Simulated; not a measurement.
**Ge: density, localisation and related maps**

```
CELL_PARAMETERS angstrom
5.90070 0.00000 0.00000
0.00000 5.90070 0.00000
0.00000 0.00000 5.90070
ATOMIC_POSITIONS crystal
Ge 0.50000 0.00000 0.00000
Ge 0.00000 0.50000 0.00000
Ge 0.00000 0.00000 0.50000
Ge 0.50000 0.50000 0.50000
Ge 0.75000 0.25000 0.25000
Ge 0.25000 0.75000 0.25000
Ge 0.25000 0.25000 0.75000
Ge 0.75000 0.75000 0.75000
```

Space group Fd-3m; started from the diamond prototype, which need not be the ambient phase; changed on purpose from its base cell (hydrostatic strain +4.0%); computed pressure about −4 GPa in this cell.

Method: DFT, PBE, plane waves, PAW.

In a PAW calculation such maps are meaningful between the atoms, not at the nuclei.

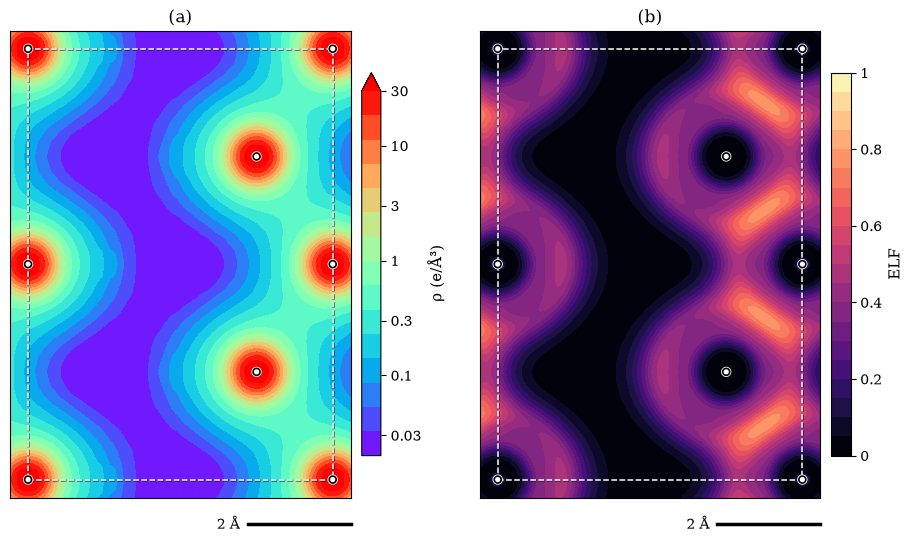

Figure 1. (a) valence pseudo-density; (b) ELF on the (101) plane of the conventional cell. Circles mark the nuclei in the plane (Ge).

Question: Read the bonding off the picture.

Answer: The plane passes through Ge nuclei.
Ge–Ge (2.56 Å): the density is about 0.44 e/Å³ at the midpoint; the ELF peaks at about 0.80 between the atoms (a shared electron pair).
Between the atoms the lowest density in this plane is 0.01 e/Å³.

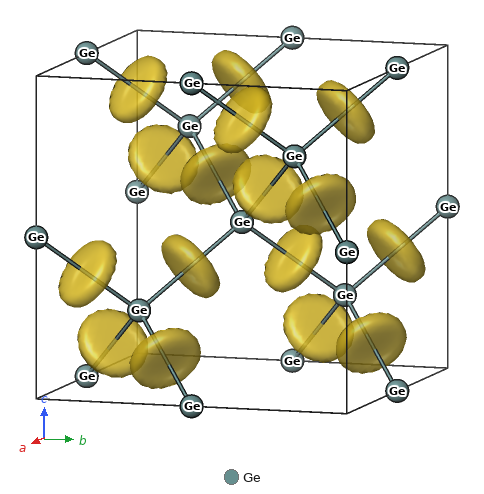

Figure 2. Isosurface of the ELF at 0.65 (yellow), seen slightly off an axis. Only the valence region is drawn (cores and ρ < 0.01 e/Å³ removed). Sticks mark near contacts.

Question: Describe the localisation domains.

Answer: At this value the surface marks out 16 regions between bonded Ge–Ge atoms (shared pairs), counted in one cell of 8 atoms. Regions shared between cells count once.

Cost: the PBE single point behind this (2 atoms in its input) took 0.81 s of wall time on 2 threads of AMD EPYC 7R13 (Zen 3), with a peak memory of 0.45 GiB. Launch command: `dft run input.yaml --threads 2 --pin off --max-ram 29491MiB --backend cpu --events-out ev --progress --plain --runs-dir out`. The host was shared with other jobs. The program was a development build.
